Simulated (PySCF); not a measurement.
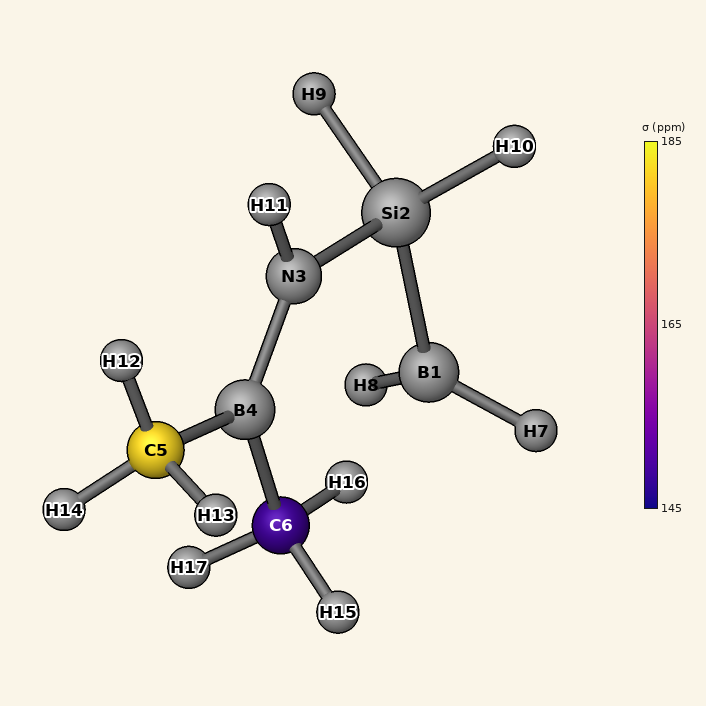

Atoms are coloured by their isotropic NMR shieldings (C only, the others grey). The geometry was computed by an optimisation with GFN2-xTB. No frequency run is at hand to confirm it as a minimum. Method: GIAO PBE0/pcSseg-1 NMR shielding, non-relativistic, gas phase (PySCF 2.14.0).

List the isotropic NMR shieldings of the C atoms.

```json
{"atom": "C5", "σ (ppm)": "182.0"}
{"atom": "C6", "σ (ppm)": "149.2"}
```

The geometry is semi-empirical. Around B, Si such bond lengths and angles can be off by a tenth of an ångström or more and by several degrees, and values that hang on the shape move with them.

Time and hardware: the PBE0/pcSseg-1 NMR shielding run behind this (17 atoms in its input) needed 51 s of wall time on one thread of Arm Neoverse N1, with a peak memory of 0.75 GiB. The host was shared with other jobs, which can slow a run.
